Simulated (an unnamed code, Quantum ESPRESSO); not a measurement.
# Charging Zr(0001), 4 layers, one monolayer of S on fcc sites, part 5 of 6

Aim: potential against charge for Zr(0001), 4 layers, one monolayer of S on fcc sites facing a metal electrode, and the capacitance that follows.

Quantum ESPRESSO 7.5; plane-wave DFT, PBE, GBRV ultrasoft pseudopotentials; geometry by the unnamed code with PAW datasets.

So far. Step 8 (Self-consistent run: charge 0.0542 e): The electrode's potential over the Fermi level goes from 8.568 to 11.388 eV, the far face's from 4.188 to 4.182 eV. Step 8 (Self-consistent run: charge 0.0542 e): Gauss's law asks for a slope of 180.95 q/A = 1.085 eV/Å in the gap; the run gives 1.087.

## Step 10: Self-consistent run: constant Fermi level -3.5 eV

GC-SCF turns the question round: the Fermi level is set (gcscf_mu, against the electrode) and the charge is found.

File mu0.in:

```
&control
  prefix = 'mu0'
  outdir = './out'
  pseudo_dir = './pseudo'
  calculation = 'scf'
  tprnfor = .true.
/
&system
  ibrav = 0
  nat = 5
  ntyp = 2
  ecutwfc = 40
  ecutrho = 200
  occupations = 'smearing'
  smearing = 'mv'
  degauss = 0.02
  assume_isolated = 'esm'
  esm_bc = 'bc3'
  lgcscf = .true.
  gcscf_mu = -3.5
  gcscf_conv_thr = 0.001
/
&electrons
  conv_thr = 1e-09
  mixing_beta = 0.2
  electron_maxstep = 160
  mixing_mode = 'TF'
  diagonalization = 'rmm-davidson'
  diago_rmm_conv = .false.
  diago_full_acc = .true.
/
ATOMIC_SPECIES
  Zr  91.2240  zr_pbe_v1.uspp.F.UPF
  S   32.0600  s_pbe_v1.4.uspp.F.UPF
CELL_PARAMETERS angstrom
  3.22999999998630 0.00000000000000 0.00000000000000
  1.61499999999315 2.79726205421187 0.00000000000000
  0.00000000000000 0.00000000000000 25.71808500000000
ATOMIC_POSITIONS crystal
  Zr  0.666666666667 0.666666666667 -0.107813000259
  Zr  -0.000000000000 -0.000000000000 -0.007778530359
  Zr  0.666666666667 0.666666666667 0.094231483546
  Zr  -0.000000000000 -0.000000000000 0.196352236674
  S   0.333333333333 0.333333333333 0.259900529327
K_POINTS automatic
  12 12 1 0 0 0
```

On the command line:

```sh
$ OMP_NUM_THREADS=1 mpirun -n 4 pw.x -nk 4 -in mu0.in > mu0.out
```

The program printed:

```text
[banner, memory and clock lines left out]
Program PWSCF v.7.5 starts
[citation notice left out]

[...]
Message from routine iosys:
[...]
Message from routine setup:
[...]
bravais-lattice index     =            0
     lattice parameter (alat)  =       6.1038  a.u.
     unit-cell volume          =    1568.0897 (a.u.)^3
     number of atoms/cell      =            5
     number of atomic types    =            2
     number of electrons       =        54.00
     number of Kohn-Sham states=           32
     kinetic-energy cutoff     =      40.0000  Ry
     charge density cutoff     =     200.0000  Ry
     scf convergence threshold =      1.0E-09
     mixing beta               =       0.2000
     number of iterations used =            8  TF        mixing
     Exchange-correlation=  SLA  PW   PBX  PBC
                           (   1   4   3   4   0   0   0)

     Effective Screening Medium Method
     Boundary Conditions: Vacuum-Slab-Metal
     total charge in unit cell        =   0.0000
     grid points for fit at edges     =        4

     >>>>> Grand-Canonical SCF is activated <<<<<
     Initial Total Charge  =     0.000000 e
     Target Fermi Energy   =    -3.500000 eV
     Thr. of Fermi Energy  =     0.001000 eV
     Wave-shift of Kerker  =     0.400000 bohr^-1
     Wave-shift of Hartree =     1.500000 bohr^-1
     Mixing Rate of Fermi  =     0.050000

[...]
PseudoPot. # 1 for Zr read from file:
     ./pseudo/zr_pbe_v1.uspp.F.UPF
     Pseudo is Ultrasoft + core correction, Zval = 12.0
     Generated by new atomic code, or converted to UPF format
     Using radial grid of  887 points,  6 beta functions with:
                l(1) =   0
                l(2) =   0
                l(3) =   1
                l(4) =   1
                l(5) =   2
                l(6) =   2
     Q(r) pseudized with  6 coefficients,  rinner =    1.200   1.200   1.200
                                                       1.200   1.200

     PseudoPot. # 2 for S  read from file:
     ./pseudo/s_pbe_v1.4.uspp.F.UPF
     Pseudo is Ultrasoft + core correction, Zval =  6.0
     Generated by new atomic code, or converted to UPF format
     Using radial grid of  907 points,  6 beta functions with:
                l(1) =   0
                l(2) =   0
                l(3) =   1
                l(4) =   1
                l(5) =   2
                l(6) =   2
     Q(r) pseudized with  8 coefficients,  rinner =    1.300   1.300   1.300
                                                       1.300   1.300

     atomic species   valence    mass     pseudopotential
     Zr               12.00    91.22400     Zr( 1.00)
     S                 6.00    32.06000     S ( 1.00)

      6 Sym. Ops. (no inversion) found

[...]
number of k points=    19  Marzari-Vanderbilt smearing, width (Ry)=  0.0200
[...]
Dense  grid:    74985 G-vectors     FFT dimensions: (  27,  27, 225)

     Smooth grid:    53775 G-vectors     FFT dimensions: (  25,  25, 200)

     Initial potential from superposition of free atoms

     starting charge      53.9914, renormalised to      54.0000

     negative rho (up, down):  2.411E-01 0.000E+00
     Starting wfcs are   56 randomized atomic wfcs

     Self-consistent Calculation

     iteration #  1     ecut=    40.00 Ry     beta= 0.20
     Davidson diagonalization with overlap
     ethr =  1.00E-05,  avg # of iterations = 22.7

     negative rho (up, down):  2.413E-01 0.000E+00

     total energy              =    -420.79109937 Ry
     estimated scf accuracy    <       0.13558696 Ry

     total charge of GC-SCF    =      -0.02068190 e
     the Fermi energy          =      -7.47295988 eV
                        (error :       3.97295988 eV)

     iteration #  2     ecut=    40.00 Ry     beta= 0.20
[...]
negative rho (up, down):  2.414E-01 0.000E+00

[...]
total energy              =    -420.74266809 Ry
     estimated scf accuracy    <       0.10450778 Ry

     total charge of GC-SCF    =      -0.02618969 e
     the Fermi energy          =      -4.73119208 eV
                        (error :       1.23119208 eV)

     iteration #  3     ecut=    40.00 Ry     beta= 0.20
     RMM-DIIS diagonalization
     c_bands:  2 eigenvalues not converged
     c_bands:  4 eigenvalues not converged
     c_bands:  3 eigenvalues not converged
[...]
negative rho (up, down):  2.414E-01 0.000E+00

[...]
total energy              =    -420.74844961 Ry
     estimated scf accuracy    <       0.07928236 Ry

     total charge of GC-SCF    =      -0.02687951 e
     the Fermi energy          =      -3.19900462 eV
                        (error :       0.30099538 eV)

     iteration #  4     ecut=    40.00 Ry     beta= 0.20
     RMM-DIIS diagonalization
[...]
negative rho (up, down):  2.420E-01 0.000E+00

[...]
total energy              =    -420.76891180 Ry
     estimated scf accuracy    <       0.03923844 Ry

     total charge of GC-SCF    =      -0.03162485 e
     the Fermi energy          =      -3.89165112 eV
                        (error :       0.39165112 eV)

     iteration #  5     ecut=    40.00 Ry     beta= 0.20
[...]
negative rho (up, down):  2.425E-01 0.000E+00

[...]
total energy              =    -420.71191987 Ry
     estimated scf accuracy    <       0.12265190 Ry

     total charge of GC-SCF    =      -0.02938434 e
     the Fermi energy          =      -4.01962420 eV
                        (error :       0.51962420 eV)

     iteration #  6     ecut=    40.00 Ry     beta= 0.20
     RMM-DIIS diagonalization
     c_bands:  1 eigenvalues not converged
     c_bands:  1 eigenvalues not converged
[...]
negative rho (up, down):  2.431E-01 0.000E+00

[...]
total energy              =    -420.75798303 Ry
     estimated scf accuracy    <       0.00694318 Ry

     total charge of GC-SCF    =      -0.02969513 e
     the Fermi energy          =      -3.62279270 eV
                        (error :       0.12279270 eV)

[...]
iteration # 34     ecut=    40.00 Ry     beta= 0.20
     RMM-DIIS diagonalization
[...]
negative rho (up, down):  2.460E-01 0.000E+00

[...]
total energy              =    -420.75865886 Ry
     estimated scf accuracy    <          6.6E-09 Ry

     total charge of GC-SCF    =      -0.02224876 e
     the Fermi energy          =      -3.50011360 eV
                        (error :       0.00011360 eV)

     iteration # 35     ecut=    40.00 Ry     beta= 0.20
[...]
negative rho (up, down):  2.460E-01 0.000E+00

[...]
total energy              =    -420.75857856 Ry
     estimated scf accuracy    <          2.0E-09 Ry

     total charge of GC-SCF    =      -0.02225027 e
     the Fermi energy          =      -3.49988825 eV
                        (error :       0.00011175 eV)

     iteration # 36     ecut=    40.00 Ry     beta= 0.20
     RMM-DIIS diagonalization
[...]
negative rho (up, down):  2.460E-01 0.000E+00

[...]
total energy              =    -420.75853921 Ry
     estimated scf accuracy    <          1.7E-09 Ry

     total charge of GC-SCF    =      -0.02224642 e
     the Fermi energy          =      -3.49986844 eV
                        (error :       0.00013156 eV)

     iteration # 37     ecut=    40.00 Ry     beta= 0.20
     RMM-DIIS diagonalization
[...]
negative rho (up, down):  2.460E-01 0.000E+00

[...]
End of self-consistent calculation

          k = 0.0000 0.0000 0.0000 (  6709 PWs)   bands (ev):

   -52.5345 -52.2171 -52.0654 -51.8837 -30.7856 -30.4245 -30.1673 -30.1673
   -30.1281 -29.8872 -29.8872 -29.8177 -29.7419 -29.7419 -29.6125 -29.6125
   -16.4433  -8.6863  -8.1127  -7.3151  -6.5762  -4.6129  -4.6129  -4.0152
    -3.5860  -3.0008  -2.7664  -2.6249  -2.6249  -2.5266  -2.5266  -2.4882

          k = 0.0000 0.0962 0.0000 (  6685 PWs)   bands (ev):

   -52.5288 -52.2113 -52.0598 -51.8780 -30.7729 -30.4169 -30.2191 -30.1785
   -30.1220 -29.9336 -29.8983 -29.8299 -29.7757 -29.7529 -29.6595 -29.6232
   -16.3727  -8.5030  -7.9527  -7.1542  -6.3968  -5.0793  -4.6090  -3.8831
    -3.6428  -3.1201  -3.0067  -2.8677  -2.6475  -2.4667  -2.3801  -2.3663

[...]
the Fermi energy is    -3.4999 ev

!    total energy              =    -420.75812084 Ry
     estimated scf accuracy    <          7.5E-10 Ry

!    total charge of GC-SCF    =      -0.02220907 e
     smearing contrib. (-TS)   =      -0.00167856 Ry
     internal energy E=F+TS    =    -420.75644228 Ry

     The total energy is F=E-TS. E is the sum of the following terms:
     one-electron contribution =  -39636.41709447 Ry
     hartree contribution      =   19806.80779532 Ry
     xc contribution           =     -79.55837115 Ry
     ewald contribution        =   19488.40551485 Ry
     pot.stat. contrib. (-muN) =       0.00571318 Ry

     convergence has been achieved in  37 iterations

     negative rho (up, down):  2.460E-01 0.000E+00

     Forces acting on atoms (cartesian axes, Ry/au):

     atom    1 type  1   force =     0.00000000    0.00000000    0.02022752
     atom    2 type  1   force =     0.00000000    0.00000000   -0.01985585
     atom    3 type  1   force =     0.00000000    0.00000000    0.00104377
     atom    4 type  1   force =     0.00000000    0.00000000   -0.00247697
     atom    5 type  2   force =     0.00000000    0.00000000    0.00131609

     Total force =     0.028502     Total SCF correction =     0.000275

[...]
```

This step gave:

```
Fermi energy                                                   : -3.500 eV
charge found by GC-SCF                                         : -0.02221 e
slope of the potential above                                   : -0.4452 eV/Å
vacuum line at the upper end of the cell, over the Fermi level : 3.499 eV
```

The potential energy, planar mean oscillates, so the rows of the table below give means over windows of 2.63 Å about each position, cut where the curve ends. Its maxima inside the range that stand out by 2 % of the span (Å: eV): -1.5: -0.0857, 1.1: -0.0403, 3.8: 0.173, 5.9: -5.13, 8.6: 5.27. Its minima: -2.7: -26.8, -0.2: -26.6, 2.4: -26.5, 5.0: -26.6, 6.6: -12.5.

Electrostatic potential energy of an electron; zero at the Fermi level. The potential energy, planar mean by z; means over each step:

| z (Å) | potential energy, planar mean (eV) |
| --- | --- |
| -11.49 | 4.18 |
| -8.86 | 4.18 |
| -6.22 | 4.08 |
| -3.59 | -8.76 |
| -0.96 | -11.0 |
| 1.67 | -10.7 |
| 4.30 | -10.6 |
| 6.93 | -4.07 |
| 9.56 | 4.92 |
| 12.19 | 3.96 |

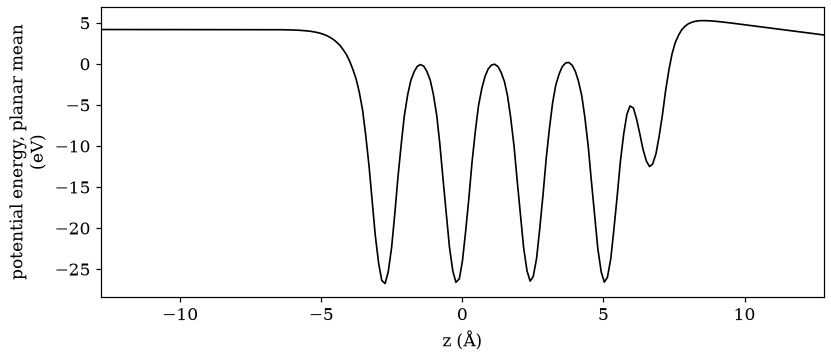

Potential energy, planar mean against z.

Gauss's law asks for a slope of 180.95 q/A = -0.445 eV/Å in the gap; the run gives -0.445.

## Step 11: Ground state: constant Fermi level -4.5 eV

mu1.in, as its differences from the input of step 10:

```diff
@@ -1,3 +1,3 @@
 &control
-  prefix = 'mu0'
+  prefix = 'mu1'
   outdir = './out'
@@ -19,3 +19,3 @@
   lgcscf = .true.
-  gcscf_mu = -3.5
+  gcscf_mu = -4.5
   gcscf_conv_thr = 0.001
```

On the command line:

```sh
$ OMP_NUM_THREADS=1 mpirun -n 4 pw.x -nk 4 -in mu1.in > mu1.out
```

The program printed:

```text
[banner, memory and clock lines left out]
Program PWSCF v.7.5 starts
[...]
Message from routine iosys:
[...]
Message from routine setup:
[...]
number of electrons       =        54.00
     number of Kohn-Sham states=           32
     kinetic-energy cutoff     =      40.0000  Ry
     charge density cutoff     =     200.0000  Ry
[...]
number of k points=    19  Marzari-Vanderbilt smearing, width (Ry)=  0.0200
[...]
Dense  grid:    74985 G-vectors     FFT dimensions: (  27,  27, 225)
[...]
negative rho (up, down):  2.411E-01 0.000E+00
     Starting wfcs are   56 randomized atomic wfcs
[...]
negative rho (up, down):  2.413E-01 0.000E+00
[...]
estimated scf accuracy    <       0.13223723 Ry
[...]
the Fermi energy          =      -7.52295988 eV
[...]
negative rho (up, down):  2.413E-01 0.000E+00
[...]
estimated scf accuracy    <       0.16256857 Ry
[...]
the Fermi energy          =      -5.74766060 eV
[...]
negative rho (up, down):  2.414E-01 0.000E+00
[...]
estimated scf accuracy    <       0.09476825 Ry
[...]
the Fermi energy          =      -4.01120963 eV
[...]
negative rho (up, down):  2.423E-01 0.000E+00
[...]
estimated scf accuracy    <       0.03215812 Ry
[...]
the Fermi energy          =      -4.72566885 eV
[...]
negative rho (up, down):  2.427E-01 0.000E+00
[...]
estimated scf accuracy    <       0.15964874 Ry
[...]
the Fermi energy          =      -4.91465171 eV
[...]
negative rho (up, down):  2.429E-01 0.000E+00
[...]
estimated scf accuracy    <       0.01465586 Ry
[...]
the Fermi energy          =      -4.46139778 eV
[...]
negative rho (up, down):  2.439E-01 0.000E+00
[...]
estimated scf accuracy    <       0.00431667 Ry
[...]
the Fermi energy          =      -4.40907765 eV
[...]
negative rho (up, down):  2.450E-01 0.000E+00
[...]
estimated scf accuracy    <       0.00103241 Ry
[...]
the Fermi energy          =      -4.48933344 eV
[...]
negative rho (up, down):  2.454E-01 0.000E+00
[...]
estimated scf accuracy    <       0.00125811 Ry
[...]
the Fermi energy          =      -4.36412029 eV
[...]
negative rho (up, down):  2.460E-01 0.000E+00
[...]
estimated scf accuracy    <       0.00033657 Ry
[...]
the Fermi energy          =      -4.57723890 eV
[...]
negative rho (up, down):  2.460E-01 0.000E+00
[...]
estimated scf accuracy    <       0.00014281 Ry
[...]
the Fermi energy          =      -4.48476754 eV
[...]
negative rho (up, down):  2.460E-01 0.000E+00
[...]
estimated scf accuracy    <       0.00045279 Ry
[...]
the Fermi energy          =      -4.51515776 eV
[...]
negative rho (up, down):  2.459E-01 0.000E+00
[...]
estimated scf accuracy    <       0.00040950 Ry
[...]
the Fermi energy          =      -4.52899492 eV
[...]
negative rho (up, down):  2.457E-01 0.000E+00
[...]
estimated scf accuracy    <       0.00007857 Ry
[...]
the Fermi energy          =      -4.49964024 eV
[...]
negative rho (up, down):  2.457E-01 0.000E+00
[...]
estimated scf accuracy    <       0.00007056 Ry
[...]
the Fermi energy          =      -4.50921056 eV
[...]
negative rho (up, down):  2.457E-01 0.000E+00
[...]
estimated scf accuracy    <       0.00000838 Ry
[...]
the Fermi energy          =      -4.48922863 eV
[...]
negative rho (up, down):  2.457E-01 0.000E+00
[...]
estimated scf accuracy    <       0.00000565 Ry
[...]
the Fermi energy          =      -4.48903268 eV
[...]
negative rho (up, down):  2.457E-01 0.000E+00
[...]
estimated scf accuracy    <       0.00000508 Ry
[...]
the Fermi energy          =      -4.48936318 eV
[...]
negative rho (up, down):  2.457E-01 0.000E+00
[...]
estimated scf accuracy    <       0.00000382 Ry
[...]
the Fermi energy          =      -4.49031627 eV
[...]
negative rho (up, down):  2.458E-01 0.000E+00
[...]
estimated scf accuracy    <       0.00000201 Ry
[...]
the Fermi energy          =      -4.49198292 eV
[...]
negative rho (up, down):  2.458E-01 0.000E+00
[...]
estimated scf accuracy    <       0.00000180 Ry
[...]
the Fermi energy          =      -4.49431151 eV
[...]
negative rho (up, down):  2.458E-01 0.000E+00
[...]
estimated scf accuracy    <       0.00000411 Ry
[...]
the Fermi energy          =      -4.49866174 eV
[...]
negative rho (up, down):  2.458E-01 0.000E+00
[...]
estimated scf accuracy    <       0.00000112 Ry
[...]
the Fermi energy          =      -4.49593985 eV
[...]
negative rho (up, down):  2.458E-01 0.000E+00
[...]
estimated scf accuracy    <       0.00000049 Ry
[...]
the Fermi energy          =      -4.49538980 eV
[...]
negative rho (up, down):  2.458E-01 0.000E+00
[...]
estimated scf accuracy    <       0.00000050 Ry
[...]
the Fermi energy          =      -4.49710051 eV
[...]
negative rho (up, down):  2.457E-01 0.000E+00
[...]
estimated scf accuracy    <       0.00000027 Ry
[...]
the Fermi energy          =      -4.49657738 eV
[...]
negative rho (up, down):  2.457E-01 0.000E+00
[...]
estimated scf accuracy    <       0.00000031 Ry
[...]
the Fermi energy          =      -4.49836642 eV
[...]
negative rho (up, down):  2.458E-01 0.000E+00
[...]
estimated scf accuracy    <       0.00000015 Ry
[...]
the Fermi energy          =      -4.49877030 eV
[...]
negative rho (up, down):  2.458E-01 0.000E+00
[...]
estimated scf accuracy    <       0.00000009 Ry
[...]
the Fermi energy          =      -4.49973220 eV
[...]
negative rho (up, down):  2.458E-01 0.000E+00
[...]
estimated scf accuracy    <       0.00000004 Ry
[...]
the Fermi energy          =      -4.49989006 eV
[...]
negative rho (up, down):  2.459E-01 0.000E+00
[...]
estimated scf accuracy    <       0.00000003 Ry
[...]
the Fermi energy          =      -4.49980489 eV
[...]
negative rho (up, down):  2.460E-01 0.000E+00
[...]
estimated scf accuracy    <       0.00000002 Ry
[...]
the Fermi energy          =      -4.49996268 eV
[...]
negative rho (up, down):  2.460E-01 0.000E+00
[...]
estimated scf accuracy    <       0.00000001 Ry
[...]
the Fermi energy          =      -4.49986781 eV
[...]
negative rho (up, down):  2.460E-01 0.000E+00
[...]
estimated scf accuracy    <          5.0E-09 Ry
[...]
the Fermi energy          =      -4.50014299 eV
[...]
negative rho (up, down):  2.460E-01 0.000E+00
[...]
estimated scf accuracy    <          6.2E-09 Ry
[...]
the Fermi energy          =      -4.49998989 eV
[...]
negative rho (up, down):  2.460E-01 0.000E+00
[...]
estimated scf accuracy    <          3.0E-09 Ry
[...]
the Fermi energy          =      -4.49999974 eV
[...]
negative rho (up, down):  2.460E-01 0.000E+00
[...]
estimated scf accuracy    <          2.2E-09 Ry
[...]
the Fermi energy          =      -4.50004451 eV
[...]
negative rho (up, down):  2.460E-01 0.000E+00
[...]
the Fermi energy is    -4.4999 ev
!    total energy              =    -420.75683180 Ry
     estimated scf accuracy    <          6.9E-10 Ry
!    total charge of GC-SCF    =      -0.01240766 e
     smearing contrib. (-TS)   =      -0.00172835 Ry
     internal energy E=F+TS    =    -420.75510345 Ry
[...]
one-electron contribution =  -39632.47377747 Ry
     hartree contribution      =   19802.86177071 Ry
     xc contribution           =     -79.55271530 Ry
     ewald contribution        =   19488.40551485 Ry
[...]
convergence has been achieved in  38 iterations
     negative rho (up, down):  2.460E-01 0.000E+00
[...]
Total force =     0.028348     Total SCF correction =     0.000635
[...]
```

This step gave:

* Fermi energy: -4.500 eV
* charge found by GC-SCF: -0.01241 e
* vacuum line at the lower end of the cell, over the Fermi level: 4.192 eV
* slope of the potential above: -0.2487 eV/Å
* vacuum line at the upper end of the cell, over the Fermi level: 4.500 eV

Gauss's law asks for a slope of 180.95 q/A = -0.248 eV/Å in the gap; the run gives -0.249.

(Part 5 of 6 ends here.)

[Logs are printed without paths, hosts, clocks, repeated set-up lines and the standing remarks that a program may print on its own settings, such as how far it seeks lower states.]

[Hosts, paths, dates, database ids (printed as entryN), source tags and the programs' standing remarks are cut or masked in the printed files.]

[Maps of the electrostatic potential energy from the unnamed code leave out the sawtooth potential of an applied field or a dipole correction, so their vacuum need not be flat; planar profiles and work functions include it.]
